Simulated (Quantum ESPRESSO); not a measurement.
# Band gap under strain: honeycomb AlAs monolayer

Runs of a honeycomb AlAs monolayer, by vdW-DF-cx in Quantum ESPRESSO; each point is a run of its own.

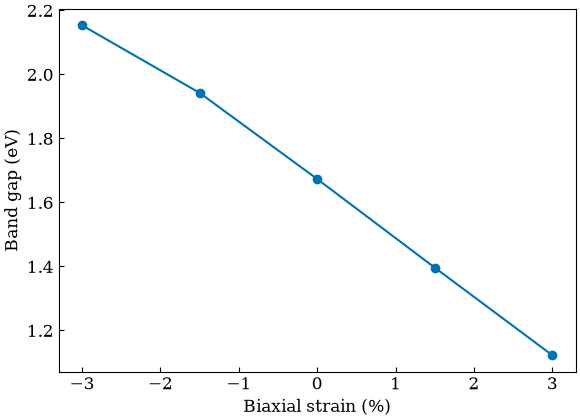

The gap is 1.67 eV in the starting cell, from which the strain counts, 2.15 eV at −3 % and 1.12 eV at +3 %. The gaps are taken between the mesh's k-points, so a finer mesh can make them a little smaller.

Values given without a source come from calculations.

Measured cost: 3.9 min on 2 MPI ranks of Arm Neoverse V2, shared host (Quantum ESPRESSO, whole script of 5 runs, vdW-DF-cx, AlAs, k-mesh 12×12×1, cutoff 40 Ry).

[This study's Quantum ESPRESSO runs used version 7.5.]
